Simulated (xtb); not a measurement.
**Polarizability calculation, with input and output: C$_{4}$H$_{7}$FSi**

System: C$_{4}$H$_{7}$FSi, SMILES C[SiH2]C1=C(F)C1.
Method: PTB (xtb 6.7.1 later snapshot).

The geometry comes from this level: PBE0-D4/def2-TZVP.

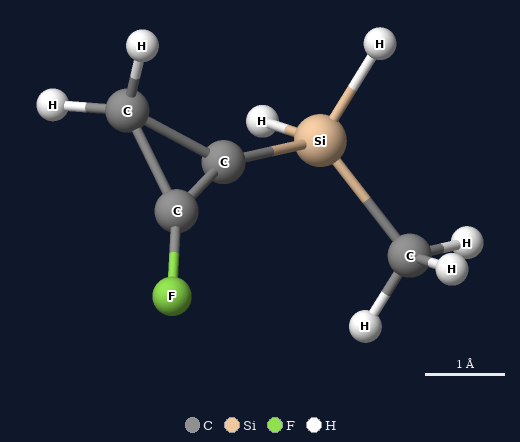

**Figure 1.** The input geometry (ball-and-stick view, seen at a tilt).

The input (input.xyz)
```
13
C4H7FSi
C     -0.202800    -2.219200     0.298400
Si     0.726500    -0.641500     0.655400
C     -0.054600     0.783300    -0.197800
C     -0.905700     1.400600    -0.939500
F     -1.971100     1.304300    -1.693400
C      0.061400     2.342200    -0.426500
H     -1.237300    -2.144100     0.640500
H     -0.211700    -2.428100    -0.773500
H      0.264700    -3.065300     0.807400
H      2.138600    -0.736800     0.194900
H      0.745500    -0.350600     2.115000
H     -0.197400     3.007000     0.398400
H      0.864400     2.713400    -1.064400
```

Command:
```bash
xtb --ptb --alpha -u 0 -- input.xyz > input.out 2> xtb.err
```

The program's output
```
* xtb version 6.7.1
   ID    Z sym.   atoms
    1    6 C      1, 3, 4, 6
    2   14 Si     2
    3    9 F      5
    4    1 H      7-13

           -------------------------------------------------
          |                Calculation Setup                |
           -------------------------------------------------

          program call               : xtb --ptb --alpha -u 0 -- input.xyz
          coordinate file            : input.xyz
          omp threads                :                     1

           -------------------------------------------------
          |                      P T B                      |
           -------------------------------------------------

                              @@@ @

          ...................................................
          :                      SETUP                      :
          :.................................................:
          :  # atomic orbitals                 113          :
          :  # shells                           51          :
          :  # electrons                        34          :
          :  # open shells                       0          :
          :  max. iterations                     2          :
          :  Hamiltonian                       PTB          :
          :  PC potential                    false          :
          :  electronic temp.          300.0000000     K    :
          :  -> integral cutoff          0.2500000E+02      :
          :  verbosity level                     2          :
          ...................................................

          --- Calculation progress: ---
              1st iteration...
              2nd iteration...
          --- Two-step SCF done. ---

           -------------------------------------------------
          |                Property Printout                |
           -------------------------------------------------

    * Orbital Energies and Occupations

         #    Occupation            Energy/Eh            Energy/eV
      -------------------------------------------------------------
         1        2.0000           -1.4298729             -38.9088
       ...           ...                  ...                  ...
         5        2.0000           -0.7373665             -20.0648
         6        2.0000           -0.6985758             -19.0092
         7        2.0000           -0.6529725             -17.7683
         8        2.0000           -0.6369004             -17.3309
         9        2.0000           -0.5473910             -14.8953
        10        2.0000           -0.5320507             -14.4778
        11        2.0000           -0.5064164             -13.7803
        12        2.0000           -0.4895280             -13.3207
        13        2.0000           -0.4703736             -12.7995
        14        2.0000           -0.4124406             -11.2231
        15        2.0000           -0.4039695             -10.9926
        16        2.0000           -0.3954706             -10.7613
        17        2.0000           -0.3411061              -9.2820 (HOMO)
        18                          0.0984135               2.6780 (LUMO)
        19                          0.1381311               3.7587
        20                          0.1713462               4.6626
        21                          0.2185501               5.9471
        22                          0.2501865               6.8079
        23                          0.2521540               6.8615
        24                          0.2768046               7.5322
        25                          0.2984763               8.1220
        26                          0.3203220               8.7164
        27                          0.3241045               8.8193
        28                          0.3360057               9.1432
       ...                                ...                  ...
       113                        485.3427052           13206.8472
      -------------------------------------------------------------
                  HL-Gap            0.4395196 Eh           11.9599 eV
             Fermi-level            0.0000000 Eh            0.0000 eV

    * Atomic partial charges (q)     Shell populations (p)
    ------------------------------------------------------------------------------------
      #  sym   q                     1          2          3          4          5
    ------------------------------------------------------------------------------------
      1  C    -0.30859               0.56899    0.29572    2.23977    1.05275    0.15136
      2  Si    0.56250               0.62980    0.17277    1.78100    0.43361    0.42033
      3  C    -0.09344               0.60600    0.29733    2.13312    0.84677    0.21023
      4  C    -0.00556               0.53092    0.20974    2.04310    0.64997    0.57181
      5  F    -0.06692               1.28672    0.43942    3.93737    1.32251    0.08090
      6  C    -0.12208               0.54865    0.26714    2.16882    0.81606    0.32142
      7  H     0.03197               0.67104    0.13640    0.16059
      8  H     0.03192               0.67107    0.13639    0.16062
      9  H     0.02925               0.67280    0.13676    0.16119
     10  H    -0.06515               0.77572    0.22854    0.06089
     11  H    -0.06518               0.77573    0.22857    0.06088
     12  H     0.03558               0.68119    0.13752    0.14572
     13  H     0.03571               0.68109    0.13748    0.14572
    ------------------------------------------------------------------------------------
      total:   0.00000

Wiberg/Mayer (AO) data.
largest (>0.10) Wiberg bond orders for each atom

 ---------------------------------------------------------------------------
     #   Z sym  total        # sym  WBO       # sym  WBO       # sym  WBO
 ---------------------------------------------------------------------------
     1   6      4.003 --     9      1.030     7      1.021     8      1.021
                             2      0.895
     2  14      3.708 --     3      0.952    10      0.922    11      0.922
                             1      0.895
     3   6      3.820 --     4      1.857     2      0.952     6      0.858
     4   6      4.091 --     3      1.857     5      1.121     6      1.071
     5   9      1.298 --     4      1.121
     6   6      4.066 --     4      1.071    12      1.013    13      1.013
                             3      0.858
     7   1      1.062 --     1      1.021
     8   1      1.062 --     1      1.021
     9   1      1.066 --     1      1.030
    10   1      1.014 --     2      0.922
    11   1      1.014 --     2      0.922
    12   1      1.034 --     6      1.013
    13   1      1.034 --     6      1.013
 ---------------------------------------------------------------------------

Topologies differ in total number of bonds
Writing topology from bond orders to xtbtopo.mol

 --------------------------------------
    Molecular dipole moment (a.u.)
    X        Y        Z
 --------------------------------------
    0.1285  -0.2342   0.1398
 --------------------------------------
    Total dipole moment (a.u. / Debye):
    0.3015   0.7663

 --------------------------------------
    Molecular quadrupole tensor: (a.u.)
         X         Y         Z
    X   -2.0780
    Y   -0.1266    2.6801
    Z   -6.5242    0.5257   -0.6021

 --------------------------------------
    Numerical polarizability tensor: (a.u.)
         X         Y         Z
    X   61.0040   -1.1195    7.8275
    Y   -1.1195   76.3981   -6.0073
    Z    7.8275   -6.0073   57.4214
 --------------------------------------
    Total isotropic dipole polarizability (a.u. / Å³):
   64.9412   9.6233

------------------------------------------------------------------------
------------------------------------------------------------------------
 total:
 *  cpu-time:     0 d,  0 h,  0 min,  0.061 sec
 * ratio c/w:     1.000 speedup
 SCF:
 *  cpu-time:     0 d,  0 h,  0 min,  0.059 sec
 * ratio c/w:     1.000 speedup
```

Standard error
```
normal termination of xtb
```

Key numbers

| quantity | value |
| --- | --- |
| outcome | converged |
| electrons treated | 34 |
| HOMO | −9.28 eV |
| LUMO | 2.68 eV |
| dipole moment | 0.77 D |
| hardware | 1 thread of Arm Neoverse V1, 24 GiB of memory available, shared host |
| peak memory | 0.076 GiB |
